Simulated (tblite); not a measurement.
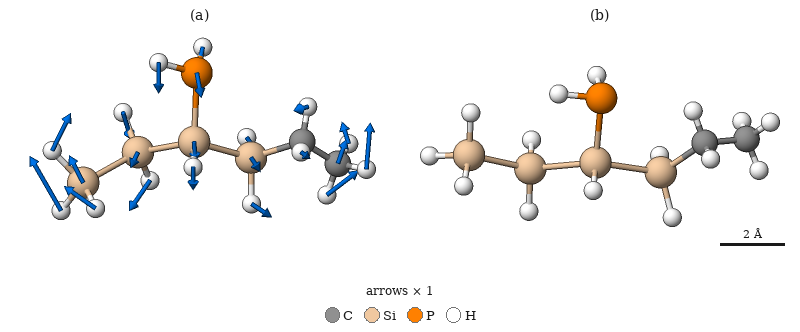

The structure of C2H15PSi4 before (left) and after (right) a relaxation, at one scale. The blue arrows give the displacements, at their true length.

A ball-and-stick model, seen at a tilt.

Theory: GFN2-xTB geometry optimisation, gas phase in tblite. 

**Describe what moved and what it gained.**

The energy falls by 129.4 kJ/mol in 253 geometry steps. The largest move after the best rigid fit is that of an H atom, 2.00 Å. By element the largest moves are H 2.00 Å, Si 0.98 Å, P 0.84 Å, C 0.82 Å. Some distances before and after: Si–Si 2.215 → 2.343 Å, Si–Si 2.222 → 2.323 Å, H–P 1.453 → 1.382 Å, C–Si 1.857 → 1.909 Å. Bond angles that change, for instance: H–P–H 113.5° → 92.0°, Si–P–H 111.2° → 94.5°, Si–Si–Si 106.1° → 121.8°. Among other motions, groups turn about Si–Si by about 40°, Si–Si by about 40°, C–C by about 25°.

Time and hardware: the GFN2-xTB geometry optimisation behind this (22 atoms in its input) needed 6.6 s of wall time on one thread of Intel Xeon at 2.7 GHz, with a peak memory of 0.18 GiB. The host was shared with other jobs, which can slow a run.
